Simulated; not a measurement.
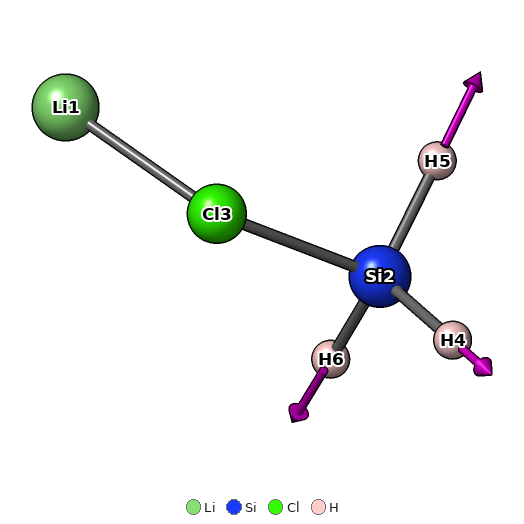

The arrows show one normal mode. Charge +1, singlet. Harmonic vibrations computed with RKS PBE0-D4/def2-TZVP at a stationary point of the same level. It is a saddle point of order 1.

Describe the motion.

Mostly in-phase stretching of 3 Si–H bonds.

Estimate its harmonic wavenumber.

2278 cm⁻¹; it is mode 10 of 12 counted from the lowest.

Run time: the PBE0-D4/def2-TZVP vibrational analysis behind this (6 atoms in its input) took 26 s of wall time on 2 threads of Intel Xeon Platinum 8488C. The host was shared with other jobs. The program was a development build.
